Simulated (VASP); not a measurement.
**Workfunction calculation of NiSi2**

The run: workfunction calculation of NiSi2 (slab, 6 atoms in the cell). Method and program: Kohn-Sham DFT of a periodic cell, PBE with D3(BJ), VASP PAW PBE potentials, recommended (VASP 6.6.1).

The run did not end well. It belongs to a series of runs on one base structure; here: ladder = pbe-d3bj.

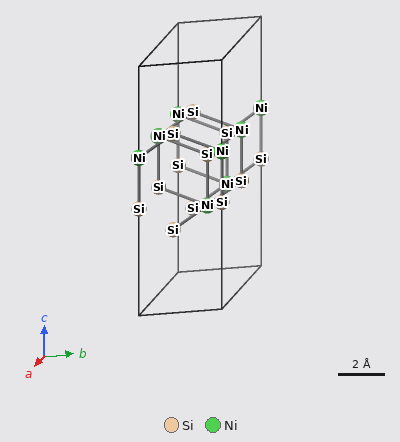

*The input geometry (ball-and-stick view of the 2 × 1 repeat of the cell, with the vacuum cut short, seen slightly off an axis).*

Near neighbours in the crystal (not all of them lie inside the picture): Si has 3 Ni at 2.32 Å; Si has 4 Ni at 2.32 to 2.33 Å; Ni has 7 Si at 2.32 to 2.33 Å.

## INCAR
```
  ALGO = Normal
  DIPOL = 0.5 0.5 0.500
  EDIFF = 1E-6
  ENCUT = 520
  GGA = PE
  IDIPOL = 3
  ISIF = 2
  ISMEAR = 1
  IVDW = 12
  KPAR = 2
  LASPH = T
  LCHARG = T
  LDIPOL = T
  LELF = T
  LREAL = F
  LVACPOTAV = T
  LVHAR = T
  LWAVE = F
  NELM = 120
  PREC = Accurate
  SIGMA = 0.1
```

## KPOINTS
```
k-points
0
Gamma
  10 10 1
```

## POSCAR
```
Si2Ni                                   
1.0
    3.8324339100      0.0000000000      0.0000000000
   -1.9162169100      3.3189851700      0.0000000000
    0.0000000000      0.0000000000     30.4785902100
  Si              Ni            
     4     2
Direct
     0.6666669999999968    0.3333330000000032    0.4278414465300041
     0.0000000000000000    0.0000000000000000    0.4732490681012652
     0.3333340000000007    0.6666659999999993    0.5267542118987362
     0.6666669999999968    0.3333330000000032    0.5721585534699960
     0.3333340000000007    0.6666659999999993    0.4502095400565221
     0.0000000000000000    0.0000000000000000    0.5497871799434764
```

Machine: 2 threads of Intel Xeon (Emerald Rapids), 360 GiB of memory available, shared host.

Launched with:
```bash
cat potpaw_PBE.64/Si/POTCAR potpaw_PBE.64/Ni/POTCAR > POTCAR
mpirun -np 2 vasp_std > vasp.out
```

## OSZICAR
```
N       E                     dE             d eps       ncg     rms          rms(c)
DAV:   1     0.221798368462E+03    0.22180E+03   -0.12739E+04   616   0.124E+03
DAV:   2    -0.184974568971E+02   -0.24030E+03   -0.23478E+03   766   0.290E+02
DAV:   3    -0.366081984493E+02   -0.18111E+02   -0.17942E+02   726   0.103E+02
DAV:   4    -0.372465727208E+02   -0.63837E+00   -0.63603E+00  1006   0.193E+01
DAV:   5    -0.372566954986E+02   -0.10123E-01   -0.10119E-01   956   0.189E+00    0.223E+01
DAV:   6    -0.461455188750E+02   -0.88888E+01   -0.15558E+02   786   0.220E+02    0.350E+01
DAV:   7    -0.343381269679E+02    0.11807E+02   -0.33049E+01   736   0.114E+02    0.106E+01
DAV:   8    -0.334519461129E+02    0.88618E+00   -0.18333E+01   928   0.668E+01    0.711E+00
DAV:   9    -0.330825652824E+02    0.36938E+00   -0.33856E+00   938   0.302E+01    0.185E+00
DAV:  10    -0.330814674882E+02    0.10978E-02   -0.11282E-01   832   0.455E+00    0.105E+00
DAV:  11    -0.330739990555E+02    0.74684E-02   -0.17454E-02   982   0.138E+00    0.629E-01
DAV:  12    -0.330691894030E+02    0.48097E-02   -0.17363E-02   878   0.219E+00    0.283E-01
DAV:  13    -0.330688091073E+02    0.38030E-03   -0.16545E-03   832   0.618E-01    0.142E-01
DAV:  14    -0.330688813530E+02   -0.72246E-04   -0.90756E-04   724   0.148E-01    0.115E-01
DAV:  15    -0.330690648618E+02   -0.18351E-03   -0.32524E-04   954   0.177E-01    0.712E-02
DAV:  16    -0.330694778134E+02   -0.41295E-03   -0.15833E-04   700   0.942E-02    0.546E-02
DAV:  17    -0.330697161375E+02   -0.23832E-03   -0.67893E-05   832   0.115E-01    0.140E-02
DAV:  18    -0.330698493872E+02   -0.13325E-03   -0.16317E-05   732   0.485E-02    0.817E-03
DAV:  19    -0.330699124688E+02   -0.63082E-04   -0.41672E-06   580   0.223E-02    0.832E-03
DAV:  20    -0.330699592289E+02   -0.46760E-04   -0.15096E-06   518   0.158E-02    0.391E-03
DAV:  21    -0.330699789943E+02   -0.19765E-04   -0.23536E-06   558   0.116E-02    0.352E-03
DAV:  22    -0.330699942469E+02   -0.15253E-04   -0.36951E-07   428   0.558E-03    0.145E-03
DAV:  23    -0.330700125976E+02   -0.18351E-04   -0.99290E-07   488   0.433E-03    0.112E-03
DAV:  24    -0.330700168676E+02   -0.42700E-05   -0.93692E-08   446   0.313E-03    0.459E-04
DAV:  25    -0.330700206050E+02   -0.37374E-05   -0.13177E-07   440   0.140E-03    0.411E-04
DAV:  26    -0.330700212429E+02   -0.63788E-06   -0.17242E-08   404   0.147E-03
   1 F= -.34872322E+02 E0= -.34870302E+02  d E =-.606010E-02
```

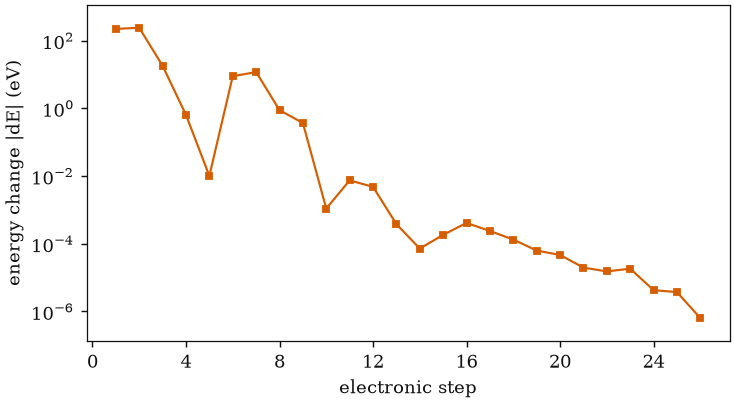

*Convergence of the self-consistent field: energy change |dE| against the electronic step.*

It takes 26 electronic steps. The density is held fixed in the first few steps, and dE rises again when its update begins.

## Parts of OUTCAR
```
EDIFF = 1E-6
   ENCUT = 520
   GGA = PE
   ISIF = 2
   ISMEAR = 1
   IVDW = 12
   LASPH = T
   LREAL = F
   NELM = 120
   PREC = Accurate
 IVDW          = 12
 VDW_S6        =  1.00000000  s6, scaling of the dipole-dipole dispersion
 VDW_S8        =  0.78750002  s8, scaling of the dipole-quadrupole dispersion
 VDW_A1        =  0.42890000  a1, scaling of the critical radii
 VDW_A2        =  4.44070005  a2, offset of the critical radii
 VDW_RADIUS    = 50.20216178  two-body interaction cutoff (in Angstroms)
 VDW_CNRADIUS  = 21.16708996  CN, coordination number cutoff (in Angstroms)

 ion  position               nearest neighbor table
   1  0.667  0.333  0.428-   5 2.32   5 2.32   5 2.32   2 2.61   2 2.61   2 2.61
   2  0.000  0.000  0.473-   5 2.32   5 2.32   5 2.32   6 2.33   1 2.61   1 2.61   1 2.61   3 2.75
                             3 2.75   3 2.75
   3  0.333  0.667  0.527-   6 2.32   6 2.32   6 2.32   5 2.33   4 2.61   4 2.61   4 2.61   2 2.75
                             2 2.75   2 2.75
   4  0.667  0.333  0.572-   6 2.32   6 2.32   6 2.32   3 2.61   3 2.61   3 2.61
   5  0.333  0.667  0.450-   1 2.32   1 2.32   1 2.32   2 2.32   2 2.32   2 2.32   3 2.33
   6  0.000  0.000  0.550-   4 2.32   4 2.32   4 2.32   3 2.32   3 2.32   3 2.32   2 2.33

  LATTYP: Found a hexagonal cell.
 ALAT       =     3.8324339100
 C/A-ratio  =     7.9528025599

  Lattice vectors:

 A1 = (   3.8324339100,   0.0000000000,   0.0000000000)
 A2 = (  -1.9162169100,   3.3189851700,   0.0000000000)
 A3 = (   0.0000000000,   0.0000000000,  30.4785902100)

Analysis of symmetry for initial positions (statically):
=====================================================================
 Subroutine PRICEL returns:
 Original cell was already a primitive cell.

 Routine SETGRP: Setting up the symmetry group for a
 hexagonal supercell.

 Subroutine GETGRP returns: Found 12 space group operations
 (whereof  6 operations were pure point group operations)
 out of a pool of 24 trial point group operations.

The static configuration has the point symmetry C_3v.
 The point group associated with its full space group is D_3d.

Analysis of symmetry for dynamics (positions and initial velocities):
=====================================================================
 Subroutine PRICEL returns:
 Original cell was already a primitive cell.

 Routine SETGRP: Setting up the symmetry group for a
 hexagonal supercell.

 Subroutine GETGRP returns: Found 12 space group operations
 (whereof  6 operations were pure point group operations)
 out of a pool of 24 trial point group operations.

The dynamic configuration has the point symmetry C_3v.
 The point group associated with its full space group is D_3d.

 Subroutine INISYM returns: Found 12 space group operations
 (whereof  6 operations are pure point group operations),
 and found     1 'primitive' translations

----------------------------------------------------------------------------------------

                                     Primitive cell

  volume of cell :     387.6813

  direct lattice vectors                    reciprocal lattice vectors
     3.832433910  0.000000000  0.000000000     0.260930788  0.150648455  0.000000000
    -1.916216910  3.318985170  0.000000000     0.000000000  0.301296917  0.000000000
     0.000000000  0.000000000 30.478590210     0.000000000  0.000000000  0.032809917

  length of vectors
     3.832433910  3.832433927 30.478590210     0.301296919  0.301296917  0.032809917

  position of ions in fractional coordinates (direct lattice)
     0.666667000  0.333333000  0.427841447
     0.000000000  0.000000000  0.473249068
     0.333334000  0.666666000  0.526754212
     0.666667000  0.333333000  0.572158553
     0.333334000  0.666666000  0.450209540
     0.000000000  0.000000000  0.549787180

  ion indices of the primitive-cell ions
   primitive index   ion index
                 1           1
                 2           2
                 3           3
                 4           4
                 5           5
                 6           6

----------------------------------------------------------------------------------------

 KPOINTS: k-points

Automatic generation of k-mesh.
 Grid dimensions read from file:
 generate k-points for:   10   10    1

 Generating k-lattice:

  Cartesian coordinates                     Fractional coordinates (reciprocal lattice)
     0.026093079  0.015064846  0.000000000     0.100000000  0.000000000  0.000000000
     0.000000000  0.030129692  0.000000000     0.000000000  0.100000000  0.000000000
     0.000000000  0.000000000  0.032809917     0.000000000  0.000000000  1.000000000

  Length of vectors
     0.030129692  0.030129692  0.032809917

  Shift w.r.t. Gamma in fractional coordinates (k-lattice)
     0.000000000  0.000000000  0.000000000

 Subroutine IBZKPT returns following result:
 ===========================================

 Found     14 irreducible k-points:

 Following reciprocal coordinates:
            Coordinates               Weight
  0.000000  0.000000  0.000000      1.000000
  0.100000 -0.000000  0.000000      6.000000
  0.200000 -0.000000  0.000000      6.000000
  0.300000 -0.000000  0.000000      6.000000
  0.400000 -0.000000  0.000000      6.000000
  0.500000 -0.000000  0.000000      3.000000
  0.100000  0.100000  0.000000      6.000000
  0.200000  0.100000  0.000000     12.000000
  0.300000  0.100000  0.000000     12.000000
  0.400000  0.100000  0.000000     12.000000
  0.200000  0.200000  0.000000      6.000000
  0.300000  0.200000  0.000000     12.000000
  0.400000  0.200000  0.000000      6.000000
  0.300000  0.300000  0.000000      6.000000
   k-points           NKPTS =     14   k-points in BZ     NKDIM =     14   number of bands    NBANDS=     22
   number of dos      NEDOS =    301   number of ions     NIONS =      6
   total plane-waves  NPLWV = 216000
   dimension x,y,z NGX =    30 NGY =   30 NGZ =  240
   dimension x,y,z NGXF=    60 NGYF=   60 NGZF=  480
   ions per type =               4   2
   NGX,Y,Z   is equivalent  to a cutoff of  13.01, 13.01, 13.09 a.u.
   NGXF,Y,Z  is equivalent  to a cutoff of  26.03, 26.03, 26.18 a.u.
 SYSTEM =  unknown system
   PREC   = accura    normal or accurate (medium, high low for compatibility)
   ISTART =      0    job   : 0-new  1-cont  2-samecut
   ICHARG =      2    charge: 1-file 2-atom 10-const
   ISPIN  =      1    spin polarized calculation?
   LNONCOLLINEAR =      F non collinear calculations
   LSORBIT =      F    spin-orbit coupling
   LASPH  =      T    aspherical Exc in radial PAW
   ENCUT  =  520.0 eV  38.22 Ry    6.18 a.u.   7.13  7.13 56.67*2*pi/ulx,y,z
   NELM   =    120;   NELMIN=  2; NELMDL= -5     # of ELM steps
   EDIFF  = 0.1E-05   stopping-criterion for ELM
   LREAL  =      F    real-space projection
   EDIFFG = 0.1E-04   stopping-criterion for IOM
   NSW    =      0    number of steps for IOM
   IBRION =     -1    ionic relax: 0-MD 1-quasi-New 2-CG
   NFREE  =      0    steps in history (QN), initial steepest desc. (CG)
   ISIF   =      2    stress and relaxation
   ISYM   =      2    0-nonsym 1-usesym 2-fastsym
   POTIM  = 0.5000    time-step for ionic-motion
   TEBEG  =    0.0;   TEEND  =   0.0 temperature during run
   PSTRESS=    0.0 pullay stress
   NELECT =      36.0000    total number of electrons
   NUPDOWN=      -1.0000    fix difference up-down
   EMIN   =  10.00;   EMAX   =-10.00  energy-range for DOS
   EFERMI =   0.00;   METHOD = LEGACY
   ISMEAR =     1;   SIGMA  =   0.10  broadening in eV -4-tet -1-fermi 0-gaus
   EFERMI_NEDOS =   21; number of points for ismear=-14 and -15
   IALGO  =     38    algorithm
   IMIX   =      4    mixing-type and parameters
     AMIX     =   0.40;   BMIX     =  1.00
     AMIX_MAG =   1.60;   BMIX_MAG =  1.00
  volume/ion in A,a.u.               =      64.61       436.03
  Fermi-wavevector in a.u.,A,eV,Ry     =   0.741340  1.400929  7.477556  0.549585
  Thomas-Fermi vector in A             =   1.835957
   LORBIT       =      0    0 simple, 1 ext, 2 COOP (PROOUT), +10 PAW based schemes
   GGA     = PE    functional components
   LHFCALC =     F    Hartree Fock is set to
   AEXX    =    0.0000 exact exchange contribution
   IVDW    =    12    specifies the selected vdW correction
   LEPSILON=     F    determine dielectric tensor
   LRPA    =     F    only Hartree local field effects (RPA)
 non-spin polarized calculation
 Methfessel and Paxton  Order N= 1 SIGMA  =   0.10
  energy-cutoff  :      520.00
  volume of cell :      387.68
 maximum number of plane-waves:     10485
 NGX is ok and might be reduce to    30
   NGX = 15   NGY = 15   NGZ =113

 dipolmoment           0.000000      0.000000      0.000004 electrons x Angstroem

 number of electron      35.9999991 magnetization

 dipolmoment           0.000000      0.000000     -0.000033 electrons x Angstroem

 Free energy of the ion-electron system (eV)
  ---------------------------------------------------
  ext. energy  EPLUGINS =         0.00000000
  ---------------------------------------------------
  free energy    TOTEN  =       -33.07002124 eV

  energy without entropy =      -33.06396114  energy(sigma->0) =      -33.06800121

 E-fermi :  -1.5162     XC(G=0):  -2.9579     alpha+bet : -3.3987

 val. band max:       -1.5480033395   @ k =   0.4000  -0.0000   0.0000
 cond. band min:      -1.5052332435   @ k =   0.2000  -0.0000   0.0000
 fundamental gap:      0.0427700960
 Fermi energy:        -1.5162058923

 k-point     1 :       0.0000    0.0000    0.0000
  band No.  band energies     occupation
      1     -14.5783      2.00000
      2     -12.7021      2.00000
      3      -8.9747      2.00000
      4      -6.3414      2.00000
      5      -6.3414      2.00000
      6      -6.1562      2.00000
      7      -6.1562      2.00000
      8      -5.6574      2.00000
      9      -5.0231      2.00000
     10      -4.6398      2.00000
     11      -4.6398      2.00000
     12      -4.4210      2.00000
     13      -4.4210      2.00000
     14      -3.5541      2.00000
     15      -1.5840      1.90375
     16      -1.5840      1.90355
     17      -0.3128     -0.00000
     18      -0.1844     -0.00000
     19      -0.0069     -0.00000
     20      -0.0069     -0.00000
     21       0.4088     -0.00000
     22       0.8661      0.00000

 k-point     2 :       0.1000   -0.0000    0.0000
  band No.  band energies     occupation
      1     -14.4478      2.00000
      2     -12.5728      2.00000
      3      -8.9168      2.00000
      4      -6.7226      2.00000
      5      -6.3262      2.00000
      6      -6.2904      2.00000
      7      -6.0732      2.00000
      8      -5.4588      2.00000
      9      -5.0198      2.00000
     10      -4.6903      2.00000
     11      -4.6837      2.00000
     12      -4.4041      2.00000
     13      -4.3699      2.00000
     14      -3.6090      2.00000
     15      -2.4793      2.00000
     16      -2.0384      2.00000
     17      -0.9954     -0.00000
     18      -0.4899     -0.00000
     19      -0.4665     -0.00000
     20      -0.2928     -0.00000
     21       0.4239     -0.00000
     22       0.8232      0.00000

 k-point     3 :       0.2000   -0.0000    0.0000
  band No.  band energies     occupation
      1     -14.0595      2.00000
      2     -12.1911      2.00000
      3      -8.8045      2.00000
      4      -7.4898      2.00000
      5      -6.6601      2.00000
      6      -6.2627      2.00000
      7      -5.8534      2.00000
      8      -5.4064      2.00000
      9      -5.0487      2.00000
     10      -4.7885      2.00000
     11      -4.6269      2.00000
     12      -4.3837      2.00000
     13      -4.3521      2.00000
     14      -3.8668      2.00000
     15      -3.2024      2.00000
     16      -2.7793      2.00000
     17      -2.5845      2.00000
     18      -1.5052      0.81552
     19      -0.8915     -0.00000
     20      -0.4058     -0.00000
     21       0.6452      0.00000
     22       1.6912      0.00000

 k-point     4 :       0.3000   -0.0000    0.0000
  band No.  band energies     occupation
      1     -13.4240      2.00000
      2     -11.5805      2.00000
      3      -9.0926      2.00000
      4      -8.1888      2.00000
      5      -7.1277      2.00000
      6      -6.1586      2.00000
      7      -5.8185      2.00000
      8      -5.5290      2.00000
      9      -4.9487      2.00000
     10      -4.8588      2.00000
     11      -4.7147      2.00000
     12      -4.4255      2.00000
     13      -4.3730      2.00000
     14      -3.9678      2.00000
     15      -3.8401      2.00000
     16      -3.4566      2.00000
     17      -3.0915      2.00000
     18      -2.4412      2.00000
     19      -1.2511     -0.00115
     20      -0.6550     -0.00000
     21       0.4473     -0.00000
     22       1.3800      0.00000

 k-point     5 :       0.4000   -0.0000    0.0000
  band No.  band energies     occupation
      1     -12.5664      2.00000
      2     -10.8625      2.00000
      3     -10.0922      2.00000
      4      -8.6949      2.00000
      5      -7.3565      2.00000
      6      -6.1601      2.00000
      7      -6.0607      2.00000
      8      -5.1492      2.00000
      9      -5.0412      2.00000
     10      -4.8469      2.00000
     11      -4.7756      2.00000
     12      -4.6989      2.00000
     13      -4.4357      2.00000
     14      -4.3530      2.00000
     15      -3.9952      2.00000
     16      -3.6298      2.00000
     17      -3.1905      2.00000
     18      -2.9421      2.00000
     19      -1.5480      1.50921
     20      -0.8784     -0.00000
     21       0.1882     -0.00000
     22       0.9949      0.00000

 [... the levels of 8 k-points are left out ...]

 k-point    14 :       0.3000    0.3000    0.0000
  band No.  band energies     occupation
      1     -11.3170      2.00000
      2     -10.4645      2.00000
      3     -10.0239      2.00000
      4      -9.6060      2.00000
      5      -7.6486      2.00000
      6      -7.1073      2.00000
      7      -6.5202      2.00000
      8      -5.7378      2.00000
      9      -5.4957      2.00000
     10      -4.8017      2.00000
     11      -4.7990      2.00000
     12      -4.6903      2.00000
     13      -4.4463      2.00000
     14      -4.4049      2.00000
     15      -4.1850      2.00000
     16      -4.1376      2.00000
     17      -2.7426      2.00000
     18      -2.2197      2.00000
     19      -1.8990      2.00000
     20      -1.3380     -0.03030
     21       1.2943      0.00000
     22       1.9070      0.00000

------------------------ aborting loop because EDIFF is reached ----------------------------------------

 Edisp (eV)   -1.80230

 E8    (eV) :    -0.7960

  FORCE on cell =-STRESS in cart. coord.  units (eV):
  Direction    XX          YY          ZZ          XY          YZ          ZX
  --------------------------------------------------------------------------------------
  -------------------------------------------------------------------------------------
  Total      -2.00288    -2.00288    -0.01737    -0.00000     0.00000     0.00000
  in kB      -8.27734    -8.27734    -0.07178    -0.00000     0.00000     0.00000
  external pressure =       -5.54 kB  Pullay stress =        0.00 kB

 VOLUME and BASIS-vectors are now :
 -----------------------------------------------------------------------------
  energy-cutoff  :      520.00
  volume of cell :      387.68
      direct lattice vectors                 reciprocal lattice vectors
     3.832433910  0.000000000  0.000000000     0.260930788  0.150648455  0.000000000
    -1.916216910  3.318985170  0.000000000     0.000000000  0.301296917  0.000000000
     0.000000000  0.000000000 30.478590210     0.000000000  0.000000000  0.032809917

 POSITION                                       TOTAL-FORCE (eV/Angst)
 -----------------------------------------------------------------------------------
      1.91622      1.10633     13.04000         0.000000      0.000000      0.013182
      0.00000      0.00000     14.42396        -0.000000      0.000000     -0.011138
      0.00000      2.21265     16.05473        -0.000000     -0.000000      0.011138
      1.91622      1.10633     17.43859        -0.000000      0.000000     -0.013182
      0.00000      2.21265     13.72175         0.000000      0.000000     -0.011510
      0.00000      0.00000     16.75674         0.000000      0.000000      0.011510
 -----------------------------------------------------------------------------------
    total drift:                               -0.000123      0.000071      0.010565

  FREE ENERGIE OF THE ION-ELECTRON SYSTEM (eV)
  ---------------------------------------------------
  free  energy   TOTEN  =       -34.8723216322 eV

  energy  without entropy=      -34.8662615312  energy(sigma->0) =      -34.87030160

 vacuum level on the upper side and lower side of the slab         2.991         2.992
```

## Outcome

- outcome: ended with an error
- wall time: 2.2 min (CPU time 4.2 min)

## What went wrong

The run ended with an error. Further notes kept with the run: ELF: KPAR>1 not implemented, sorry. ---->  I REFUSE TO CONTINUE WITH THIS SICK JOB ... BYE!!! <----.
